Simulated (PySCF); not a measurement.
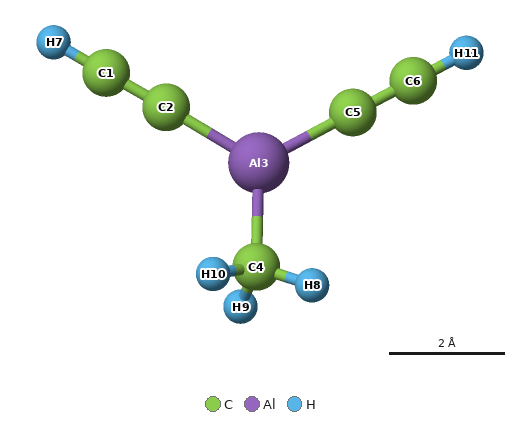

Figure 1. The structure (ball-and-stick view, seen at a tilt; atoms are numbered from 1 in the order of the input). Sticks mark near contacts.

## Two runs on C₅H₅Al

System: C₅H₅Al, SMILES C#[C][Al]([CH3])[C]#C.
Method of the first run: TDDFT PBE0/def2-TZVP, vertical, gas phase, core orbitals frozen in the response (PySCF 2.14.0).

The geometry comes from this level: PBE0-D3(BJ)/def2-SVP. Text and figures count atoms from 1; the logs count them from 0 in places.

### Input file, the first run
```
{"job": {"kind": "uv", "xc": "PBE0", "basis": "def2-TZVP"}, "charge": 0, "multiplicity": 1}
C      1.771996     2.510192     0.313861
C      1.078614     1.517692     0.150451
Al    -0.048210    -0.010036    -0.080163
C     -1.973873     0.186750    -0.230017
C      0.797837    -1.721827    -0.184357
C      1.330272    -2.819181    -0.254682
H      2.390651     3.379840     0.453377
H     -2.505945    -0.763533    -0.069403
H     -2.238124     0.546762    -1.239757
H     -2.365636     0.932408     0.480771
H      1.801193    -3.785008    -0.316393
```

The first line tells a small driver script what to run in PySCF; the rest is the geometry in Å.

Launched with:
```bash
OMP_NUM_THREADS=1 python <driver script> task.json out
```

Hardware: 1 CPU thread, shared host.

### Output (the first run)
```
coarse grid: 10160 points
cycle   1  E = -435.4974200766  dE =  3.953e-01  |g| = 6.096e-01  |ddm| = 3.601e+00
cycle   2  E = -435.4553617584  dE =  4.206e-02  |g| = 7.172e-01  |ddm| = 1.060e+00
cycle   3  E = -435.5782785719  dE = -1.229e-01  |g| = 2.415e-01  |ddm| = 6.150e-01
cycle   4  E = -435.5935148504  dE = -1.524e-02  |g| = 3.536e-02  |ddm| = 1.457e-01
cycle   5  E = -435.5938085259  dE = -2.937e-04  |g| = 9.526e-03  |ddm| = 3.081e-02
cycle   6  E = -435.5938322100  dE = -2.368e-05  |g| = 1.428e-03  |ddm| = 8.087e-03
cycle   7  E = -435.5938327394  dE = -5.294e-07  |g| = 1.958e-04  |ddm| = 1.675e-03
final grid: 94792 points
cycle   8  E = -435.5834956492  dE = -3.461e-05  |g| = 6.182e-03  |ddm| = 8.790e-02
cycle   9  E = -435.5834943318  dE =  1.317e-06  |g| = 6.534e-03  |ddm| = 1.010e-02
cycle  10  E = -435.5835049783  dE = -1.065e-05  |g| = 9.489e-04  |ddm| = 5.119e-03
cycle  11  E = -435.5835051159  dE = -1.376e-07  |g| = 6.342e-04  |ddm| = 9.205e-04
cycle  12  E = -435.5835052154  dE = -9.947e-08  |g| = 1.153e-04  |ddm| = 3.512e-04
cycle  13  E = -435.5835052187  dE = -3.364e-09  |g| = 3.026e-05  |ddm| = 8.916e-05
cycle  14  E = -435.5835052189  dE = -1.295e-10  |g| = 2.094e-05  |ddm| = 3.310e-05
converged SCF energy = -435.5835052189

Static polarisability (au): isotropic 77.325, principal 51.826 78.099 102.051

Singlet excitations
state   eV       nm        f      main configurations
  1   4.8656    254.8   0.00000   H->L 0.94
  2   4.9297    251.5   0.00076   H-1->L 0.94
  3   5.3823    230.4   0.07124   H-2->L 0.83, H->L+1 0.12
  4   5.6063    221.2   0.01558   H-3->L 0.82, H-1->L+1 0.10
  5   5.8506    211.9   0.00335   H-4->L 0.93
  6   6.2264    199.1   0.00000   H-2->L+1 0.80, H-3->L+4 0.14
  7   6.3814    194.3   0.00012   H-3->L+1 0.69, H-2->L+4 0.23
  8   6.9265    179.0   0.09874   H-1->L+1 0.49, H-2->L+3 0.27, H-3->L 0.12
  9   6.9793    177.6   0.26834   H->L+1 0.55, H-3->L+3 0.20, H-2->L 0.12
 10   7.1566    173.2   0.00014   H->L+3 0.81

Triplet excitations (Tamm-Dancoff, eV): 4.3032 4.4263 4.5524 4.6249
```

The second run used a changed input.

### The two runs side by side

```csv
quantity,the first run,the second run
outcome,converged,converged
total energy (hartree),−435.583505,−435.491568
HOMO (eV),−7.99,−7.94
LUMO (eV),−1.62,−1.65
dipole moment (D),0.21,0.17
lowest excitation (eV),4.87,4.81
SCF iterations,14,14
strongest computed line (eV),6.98,6.86
basis functions,222,122
wall time (shared host),24 s,11 s
```

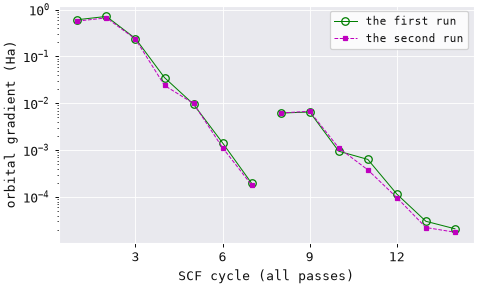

Figure 2. Convergence of the two runs: orbital gradient against the SCF cycle. A break in a curve parts two SCF passes (coarse and final grid). The first run takes 14 cycles in all, and the second run takes 14.

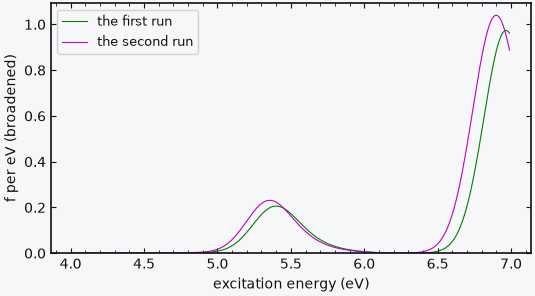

Figure 3. Absorption of the two runs from their computed states, each broadened by a Gaussian of 0.35 eV full width; the range ends where the shorter list of states ends.

Which change of the input explains these differences?

The change (lines with − go, lines with + come):
```diff
-"basis": "def2-TZVP"
+"basis": "6-31+G*"
```

The total energy of the second run is 57.7 kcal/mol higher, which measures the change of settings and not a stability. The HOMO goes from −7.99 to −7.94 eV. The dipole moment goes from 0.21 to 0.17 D. The lowest excitation goes from 4.87 to 4.81 eV. The strongest computed line goes from 6.98 to 6.86 eV (the strongest in each run, whichever transition that is). The number of SCF iterations is the same. The basis functions go from 222 to 122.

### Output (the second run)
```
coarse grid: 10160 points
cycle   1  E = -435.4566703345  dE =  4.227e-01  |g| = 5.706e-01  |ddm| = 7.905e+00
cycle   2  E = -435.4201281315  dE =  3.654e-02  |g| = 6.673e-01  |ddm| = 4.733e+00
cycle   3  E = -435.5325916894  dE = -1.125e-01  |g| = 2.354e-01  |ddm| = 2.737e+00
cycle   4  E = -435.5476960308  dE = -1.510e-02  |g| = 2.406e-02  |ddm| = 9.824e-01
cycle   5  E = -435.5478265003  dE = -1.305e-04  |g| = 9.931e-03  |ddm| = 1.416e-01
cycle   6  E = -435.5478541859  dE = -2.769e-05  |g| = 1.125e-03  |ddm| = 3.389e-02
cycle   7  E = -435.5478545697  dE = -3.839e-07  |g| = 1.798e-04  |ddm| = 1.753e-02
final grid: 94792 points
cycle   8  E = -435.4915568304  dE = -1.686e-05  |g| = 6.219e-03  |ddm| = 1.096e-01
cycle   9  E = -435.4915555969  dE =  1.234e-06  |g| = 6.752e-03  |ddm| = 3.272e-02
cycle  10  E = -435.4915680612  dE = -1.246e-05  |g| = 1.117e-03  |ddm| = 2.037e-02
cycle  11  E = -435.4915683727  dE = -3.115e-07  |g| = 3.794e-04  |ddm| = 7.103e-03
cycle  12  E = -435.4915684075  dE = -3.484e-08  |g| = 9.694e-05  |ddm| = 6.249e-04
cycle  13  E = -435.4915684101  dE = -2.569e-09  |g| = 2.228e-05  |ddm| = 3.574e-04
cycle  14  E = -435.4915684102  dE = -5.900e-11  |g| = 1.769e-05  |ddm| = 1.951e-04
converged SCF energy = -435.4915684102

Static polarisability (au): isotropic 74.980, principal 48.139 75.835 100.966

Singlet excitations
state   eV       nm        f      main configurations
  1   4.8144    257.5   0.00000   H->L 0.95
  2   4.8803    254.1   0.00077   H-1->L 0.95
  3   5.3403    232.2   0.08065   H-2->L 0.85
  4   5.5737    222.4   0.01704   H-3->L 0.83
  5   5.8332    212.5   0.00336   H-4->L 0.94
  6   6.2322    198.9   0.00000   H-2->L+1 0.48, H-2->L+2 0.34, H-3->L+6 0.14
  7   6.3926    193.9   0.00027   H-3->L+1 0.42, H-3->L+2 0.28, H-2->L+6 0.23
  8   6.8584    180.8   0.18872   H-1->L+1 0.62, H->L+1 0.11, H-2->L+4 0.11
  9   6.8783    180.3   0.10284   H->L+1 0.67, H-1->L+1 0.11
 10   6.9890    177.4   0.12454   H->L+2 0.38, H-1->L+2 0.31

Triplet excitations (Tamm-Dancoff, eV): 4.2741 4.4020 4.5199 4.5925
```

Hardware used for the timed runs behind this: one thread of Arm Neoverse V2. The machines were shared with other jobs.
